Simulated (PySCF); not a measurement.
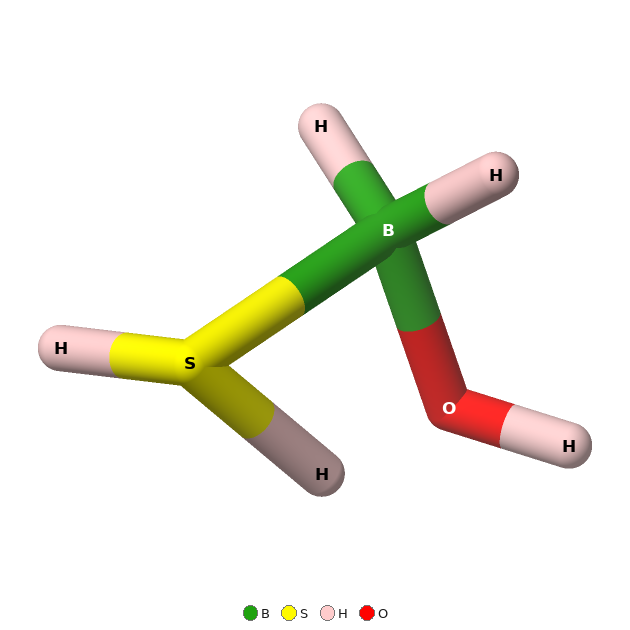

Source: calculation with PySCF.

The picture shows a molecular structure as a stick model. Every bond is drawn as one stick, whatever its order.

Geometry: start.

What does the picture show?

Formula BH₅OS. Coordination, clear cases only: 1 S trigonal pyramidal; 1 O bent.

Run time: the PBE0-D4/def2-SVP run behind this (8 atoms in its input) took 40 s of wall time on 4 threads of Arm Neoverse V1. The host was shared with other jobs, which can slow a run.
